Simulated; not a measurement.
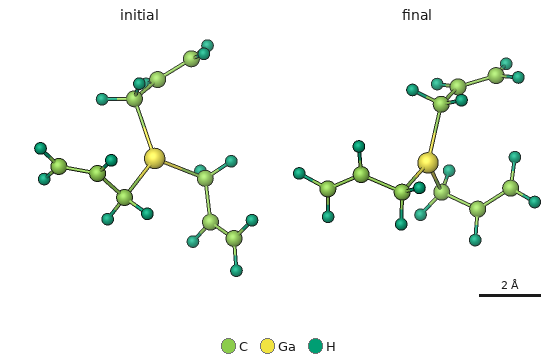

The structure of C₉H₁₅Ga before (left) and after (right) a relaxation, at one scale.

A ball-and-stick model, seen at a tilt.

The start comes from GFN2-xTB.

Computed with RKS PBE0-D4/def2-TZVP. Settings: force threshold 0.005 eV/Å; at most 150 steps.

> Describe what moved and what it gained.

The energy falls by 33.2 kJ/mol in 68 accepted moves (72 points after the start). Largest force component: 0.92 eV/Å at the start, 0.004 eV/Å at the end. The line search rejected the trial steps at points 11, 16, 22, 28 of the run, counted from 0. The largest move after the best rigid fit is that of an H atom, 2.60 Å. By element the largest moves are H 2.60 Å, C 1.74 Å, Ga 0.32 Å. Near-neighbour distances that change, for instance: C–Ga 3.740 → 2.944 Å, C–Ga 2.103 → 1.994 Å, C–C 1.328 → 1.342 Å, C–H 1.079 → 1.086 Å. Bond angles that change, for instance: Ga–C–C 109.3° → 89.2°, Ga–C–H 107.8° → 117.3°, Ga–C–C 108.8° → 113.6°. Among other motions, groups turn about C–Ga by about 85°, C–Ga by about 80°. The run took about 140 s of wall time on a shared GPU.

Hardware: one NVIDIA H100 GPU, with 4 threads of AMD EPYC 7R13. The host and GPU were shared, and the program was a development build.
